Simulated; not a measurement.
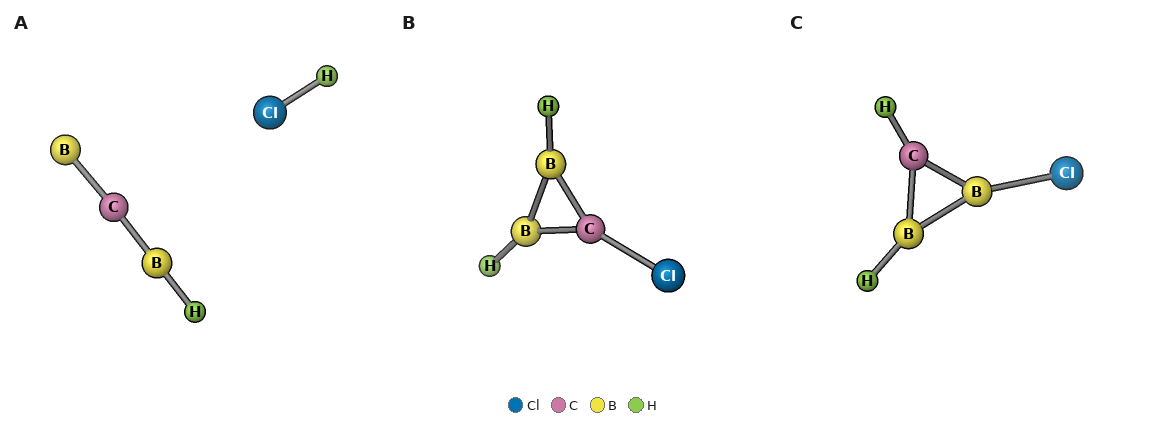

3 stationary structures of one formula. The species has charge −1 and is a spin singlet. Geometries: PBE0-D4/def2-TZVPD. Electronic energies: RHF-CCSD(T) (frozen core)/def2-TZVPPD, without zero-point energy. No frequency run is at hand to confirm each as a minimum.

Which is lowest in energy, and by how much?

Answer. C is lowest (Cs); B lies 27.3 kcal/mol above it (C2v), A lies 81.1 kcal/mol above it (Cs).

Time and hardware: 3 timed runs behind this (CCSD(T)/def2-TZVPPD; inputs of 6 atoms) took 21 to 49 s of wall time each, on 2 threads of Arm Neoverse V1. The hosts were shared with other jobs. The program was a development build.
